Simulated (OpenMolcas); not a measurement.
# A workflow on Si3H8 (trisilane), part 2 of 3

OpenMolcas 26.06. Earlier steps stand in the parts before.

### Step 5. An energy scan at SC-NEVPT2(2,2)/ANO-R1 (sfX2C, RICD fitting, pt2 variant SC-NEVPT2) (run 4)

Contents of step4.input:

```
* H8Si3 NEVPT2
>>> EXPORT MOLCAS_PRINT=2
>>> COPY $CurrDir/step2.RasOrb $Project.RasOrb
>>> ForEach K in (1, 2, 3, 4, 5, 6, 7, 8, 9)

&GATEWAY
  Coord
  $CurrDir/point$K.xyz
  Basis
  ANO-R1
  Group
  NoSym
  RICD

&SEWARD

&RASSCF
  FileOrb
  $Project.RasOrb
  Spin
  1
  Nactel
  2 0 0
  Inactive
  24
  Ras2
  2
  OrbListing
  Nothing

&CASPT2
  SC-NEVPT2
  Frozen
  15
>>> EndDo
```

Run with:

```sh
$ export MOLCAS_MEM=1860
$ pymolcas step4.input > step4.log
```

Output:

```text
--- Start Module: gateway ---

                                              &GATEWAY

                       available to each process: 1.9 GB of memory, 1 thread

++    Symmetry information:
      ---------------------

                    Character Table for C1

                             E
                    a        1  x, y, xy, Rz, z, xz, Ry, yz, Rx, I
--

++    Basis set information:
      ----------------------

      Basis set label: SI.ANO-R...4S3P1D.

      Electronic valence basis set:
      ------------------
      Associated Effective Charge  14.000000 au
      Associated Actual Charge     14.000000 au
      Nuclear Model: Finite nucleus - Gaussian distribution
        Gaussian exponent, Xi/bohr**(-2):  4.34677E+08

      Shell  nPrim  nBasis  Cartesian Spherical Contaminant
         s      16       4        X
         p      11       3        X
         d       7       1                 X

      Basis set label: H.ANO-R...2S1P.

      Electronic valence basis set:
      ------------------
      Associated Effective Charge   1.000000 au
      Associated Actual Charge      1.000000 au
      Nuclear Model: Finite nucleus - Gaussian distribution
        Gaussian exponent, Xi/bohr**(-2):  2.12482E+09

      Shell  nPrim  nBasis  Cartesian Spherical Contaminant
         s       7       2        X
         p       4       1        X
--

++    Molecular structure info:
      -------------------------

                    ************************************************
                    **** Cartesian Coordinates / bohr, angstrom ****
                    ************************************************

     Center  Label                x              y              z                     x              y              z
        1      SI1             -2.285431       2.171061      -0.949262             -1.209398       1.148876      -0.502328
        2      SI2             -0.874131      -1.525576      -0.559964             -0.462570      -0.807300      -0.296320
        3      SI3              3.083901      -1.463404       1.403594              1.631930      -0.774400       0.742750
[... 7 lines of this table left out ...]
       11      H11              4.118866      -4.061324       1.690870              2.179610      -2.149160       0.894770

                    ***************************************
                    *    InterNuclear Distances / bohr    *
                    ***************************************

               1 SI1           2 SI2           3 SI3           4 H4            5 H5            6 H6
    1 SI1      0.000000
    2 SI2      3.975984        0.000000
    3 SI3      6.897463        4.418760        0.000000
    4 H4       2.811210        5.639830        9.402959        0.000000
[... 6 lines of this table left out ...]
   11 H11      9.318151        6.035419        2.811204       11.558979        9.967558        9.971301

               7 H7            8 H8            9 H9           10 H10          11 H11
    7 H7       0.000000
    8 H8       4.559602        0.000000
    9 H9       8.242819        6.863051        0.000000
   10 H10      6.867472        8.242808        4.564479        0.000000
   11 H11      6.890153        6.894358        4.569450        4.569429        0.000000

                    *******************************************
                    *    InterNuclear Distances / angstrom    *
                    *******************************************

               1 SI1           2 SI2           3 SI3           4 H4            5 H5            6 H6
    1 SI1      0.000000
    2 SI2      2.104000        0.000000
    3 SI3      3.649980        2.338307        0.000000
    4 H4       1.487629        2.984469        4.975832        0.000000
[... 6 lines of this table left out ...]
   11 H11      4.930953        3.193806        1.487625        6.116748        5.274604        5.276585

               7 H7            8 H8            9 H9           10 H10          11 H11
    7 H7       0.000000
    8 H8       2.412838        0.000000
    9 H9       4.361912        3.631770        0.000000
   10 H10      3.634110        4.361906        2.415419        0.000000
   11 H11      3.646112        3.648337        2.418049        2.418038        0.000000

                    **************************************
                    *    Valence Bond Angles / degree    *
                    **************************************
                          Atom centers                 Phi
                      4 H4       1 SI1      5 H5       108.72
                      4 H4       1 SI1      6 H6       108.72
                      5 H5       1 SI1      6 H6       108.54
                      7 H7       2 SI2      8 H8       108.11
                      9 H9       3 SI3     10 H10      108.54
                      9 H9       3 SI3     11 H11      108.72
                     10 H10      3 SI3     11 H11      108.72
--

            Nuclear Potential Energy            200.80056876 au

--- Stop Module: gateway /rc=_RC_ALL_IS_WELL_ ---

--- Start Module: seward ---

                                              &SEWARD

                       available to each process: 1.9 GB of memory, 1 thread

[... 116 lines left out ...]
                                         RASSCF iterations: Energy and convergence statistics
[... 22 lines left out ...]
      conf/sym  11     Coeff  Weight
[... 24 lines left out ...]
      Final state energy(ies):
[... 103 lines left out ...]
      Spin density orbitals for root   1 are written to the SPDORB.1 file
[... 93 lines left out ...]
      Reference energy:        -873.2645809927
[... 16 lines left out ...]
      Total energy:            -873.5627707488
[... 272 lines left out ...]
      Convergence after 12 iterations
[... 16 lines left out ...]
      Natural orbitals and occupation numbers for root  1
[... 23 lines left out ...]
::    RASSCF root number  1 Total energy:   -873.28785441
[... 112 lines left out ...]
 ###    WARNING: User changed nr of frozen orbitals.                         ###
[... 84 lines left out ...]
      Total energy:            -873.5833537860
[... 15 lines left out ...]
      Reference weight:           0.87805
[... 278 lines left out ...]
      Note: transformation to natural orbitals
[... 12 lines left out ...]
      *                                                    Final results                                                     *
[... 20 lines left out ...]
      Von Neumann Entropy (Root   1) =  0.10003
[... 157 lines left out ...]
      Imaginary shift                            0.00
[... 40 lines left out ...]
      Reference weight:           0.87789
[... 27 lines left out ...]
::    SC-NEVPT2 Root  1     Total energy:   -873.57868184
[... 267 lines left out ...]
      printout of CI-coefficients larger than  0.05 for root  1
[... 12 lines left out ...]
++    Final optimization conditions:
[... 46 lines left out ...]
      Dipole Moment (debye):
[... 146 lines left out ...]
 Compute H0 matrices for state    1
[... 29 lines left out ...]
  FINAL SC-NEVPT2 RESULT:
[... 198 lines left out ...]
      Nuclear repulsion energy =  169.51268852
[... 90 lines left out ...]
      energy=    -873.229550
[... 15 lines left out ...]
      RASSCF energy for state  1                   -873.22955028
[... 112 lines left out ...]
      Natural orbitals for root   1 are written to the RASORB.1 file
[... 92 lines left out ...]
  FINAL PC-NEVPT2 RESULT:
[... 15 lines left out ...]
      Reference energy:        -873.2295502825
[... 265 lines left out ...]
                                         RASSCF iterations: Energy and convergence statistics
[... 22 lines left out ...]
      conf/sym  11     Coeff  Weight
[... 24 lines left out ...]
      Final state energy(ies):
[... 103 lines left out ...]
      Spin density orbitals for root   1 are written to the SPDORB.1 file
[... 93 lines left out ...]
      Reference energy:        -873.2023395734
[... 16 lines left out ...]
      Total energy:            -873.4883599624
[... 272 lines left out ...]
      Convergence after 10 iterations
[... 16 lines left out ...]
      Natural orbitals and occupation numbers for root  1
[... 23 lines left out ...]
::    RASSCF root number  1 Total energy:   -873.19067539
[... 112 lines left out ...]
 ###    WARNING: User changed nr of frozen orbitals.                         ###
[... 84 lines left out ...]
      Total energy:            -873.4750673804
[... 15 lines left out ...]
      Reference weight:           0.87982
[... 279 lines left out ...]
      Note: transformation to natural orbitals
[... 12 lines left out ...]
      *                                                    Final results                                                     *
[... 20 lines left out ...]
      Von Neumann Entropy (Root   1) =  0.99327
[... 157 lines left out ...]
      Imaginary shift                            0.00
[... 40 lines left out ...]
      Reference weight:           0.88015
[... 27 lines left out ...]
::    SC-NEVPT2 Root  1     Total energy:   -873.47166406
[... 268 lines left out ...]
      printout of CI-coefficients larger than  0.05 for root  1
[... 12 lines left out ...]
++    Final optimization conditions:
[... 46 lines left out ...]
      Dipole Moment (debye):
[... 26 lines left out ...]
      Total        0.2136   0.1174   0.2200  -0.0711  -0.0713  -0.0713  -0.0629  -0.0629  -0.0702  -0.0701

                   H11
      Nuclear      1.0000
      Electronic  -1.0712

      Total       -0.0712
--

      Natural Bond Order analysis for root number:  1

++    Natural Bond Order analysis
      ---------------------------
      Based on LoProp computed density
      -------------------------------------------------------------------------------------
      Atom A       Atom B       Bond Order | Atom A       Atom B       Bond Order
        SI1          H4             0.782  |   SI2          H7             0.778
        SI1          H5             0.778  |   SI3          H9             0.796
        SI1          H6             0.782  |   SI3          H10            0.797
        SI3          H11            0.794  |
      -------------------------------------------------------------------------------------
      NBO located     11.016 electrons involved in    7 bonds.
      NBO located      0.978 non-bonded electrons on atom SI1
      NBO located      1.000 non-bonded electrons on atom SI1
      NBO located      1.000 non-bonded electrons on atom SI1
      NBO located      0.992 non-bonded electrons on atom SI1
      NBO located      0.992 non-bonded electrons on atom SI1
      NBO located      0.987 non-bonded electrons on atom SI2
      NBO located      0.999 non-bonded electrons on atom SI2
      NBO located      1.000 non-bonded electrons on atom SI2
      NBO located      1.000 non-bonded electrons on atom SI2
      NBO located      0.999 non-bonded electrons on atom SI2
      NBO located      0.974 non-bonded electrons on atom SI3
      NBO located      1.000 non-bonded electrons on atom SI3
      NBO located      0.999 non-bonded electrons on atom SI3
      NBO located      0.992 non-bonded electrons on atom SI3
      NBO located      0.992 non-bonded electrons on atom SI3
      The remaining    2.686 electrons are to be considered as diffuse
--

--

      Average orbitals are written to the RASORB file
      Natural orbitals for root   1 are written to the RASORB.1 file
      Spin density orbitals for root   1 are written to the SPDORB.1 file

--- Stop Module: rasscf /rc=_RC_ALL_IS_WELL_ ---
--- Module rasscf spent 3 seconds ---

--- Start Module: caspt2 ---

                                              &CASPT2

                       available to each process: 1.9 GB of memory, 1 thread

 ###############################################################################
 ###    WARNING: User changed nr of frozen orbitals.                         ###
 ###############################################################################

++    Wave function specifications:
      -----------------------------

      Number of closed shell electrons          18
      Number of electrons in active shells       2
      Max number of holes in RAS1 space          0
      Max number of electrons in RAS3 space      0
      Number of inactive orbitals                9
      Number of active orbitals                  2
      Number of secondary orbitals              68
      Spin quantum number                      0.0
      State symmetry                             1
      Number of CSFs                             3
      Number of CASSCF root(s) available         1
      NEVPT2 state passed to geometry opt.       1
      A file JOBMIX will be created
      This is a CASSCF or RASSCF reference function
--

++    Orbital specifications:
      -----------------------

      Symmetry species                           1
                                                 a
      Frozen orbitals                           15
      Inactive orbitals                          9
      Active orbitals                            2
      Secondary orbitals                        68
      Deleted orbitals                           0
      Number of basis functions                 94
--

++    NEVPT2 specifications:
      ----------------------

      Type of calculation                        SS-NEVPT2
      Internal contraction for energies          partially and strongly contracted
                                                 (PC-NEVPT2 and SC-NEVPT2)
      Denominator threshold for SC-NEVPT2        1.00E-09
      Fock operator                              state-specific
      0th-order Hamiltonian                      DYALL
      IPEA shift                                 0.00
      Real shift                                 0.00
      Imaginary shift                            0.00
      The input orbitals will be transformed to quasi-canonical
--

--------------------------------------------------------------------------------
 Estimated memory requirements:
  POLY3 :                   250070
  RHS:                      486104
  SIGMA :                   461140
  PRPCTL:                        0
 Available workspace:    232485298

++ NEVPT2 computation for group   1

********************************************************************************
 Multi-State initialization phase begins for group   1
--------------------------------------------------------------------------------
********************************************************************************
 Compute H0 matrices for state    1
--------------------------------------------------------------------------------
--------------------------------------------------------------------------------
 H0 matrices have been computed.

********************************************************************************
  NEVPT2 EQUATION SOLUTION
--------------------------------------------------------------------------------

  Total nr of NEVPT2 parameters:
   Before reduction:      296825
   After  reduction:      286819

 Variance of |WF0>:       0.6840580862
-----------------------------------------------------------------------------------------------------------------------------

  FINAL PC-NEVPT2 RESULT:

      Reference energy:        -873.1875967457
      E2 (Non-variational):      -0.2835828151
      E2 (Variational):          -0.2835828151
      Total energy:            -873.4711795608
      Residual norm:              0.0000000000
      Reference weight:           0.88025

      Contributions to the PC-NEVPT2 correlation energy
      Active & Virtual Only:         -0.0000057994
      One Inactive Excited:          -0.0376416148
      Two Inactive Excited:          -0.2459354009

  FINAL SC-NEVPT2 RESULT:

      Reference energy:        -873.1875967457
      E2 (Non-variational):      -0.2835825724
      E2 (Variational):          -0.2835825724
      Total energy:            -873.4711793181
      Residual norm:              0.0000000000
      Reference weight:           0.88025

      Contributions to the SC-NEVPT2 correlation energy
      Active & Virtual only:         -0.0000058299
      One Inactive Excited:          -0.0376413422
      Two Inactive Excited:          -0.2459354003

   (Skip denominator check etc. with SC-NEVPT2 wavefunction)

   (Skipping property calculation,
    use PROP keyword to activate)
--

  Total SC-NEVPT2 energies:
::    SC-NEVPT2 Root  1     Total energy:   -873.47117932

  A NEW JOBIPH FILE NAMED 'JOBMIX' IS PREPARED.
********************************************************************************
--- Stop Module: caspt2 /rc=_RC_ALL_IS_WELL_ ---
--- Module caspt2 spent 1 second ---

>>> END FOREACH

.##################.
.# Happy landing! #.
.##################.

    Timing: Wall=88.48 User=79.86 System=7.20
```

Wall time 89 s (1 thread of AMD EPYC 7R43 (Zen 3), shared host); peak memory 0.086 GiB.

The scan, from its lowest point:

```
Si2–Si1 (Å)  energy (kJ/mol)
      2.104             54.0
      2.338              0.0
      2.572             12.2
      2.923             76.3
      3.391            171.0
      3.975            249.3
      4.677            284.3
      5.612            293.2
      7.015            294.4
```

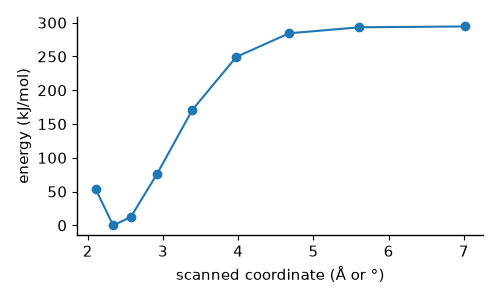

Energy along the scan.

(Part 2 of 3 ends here.)
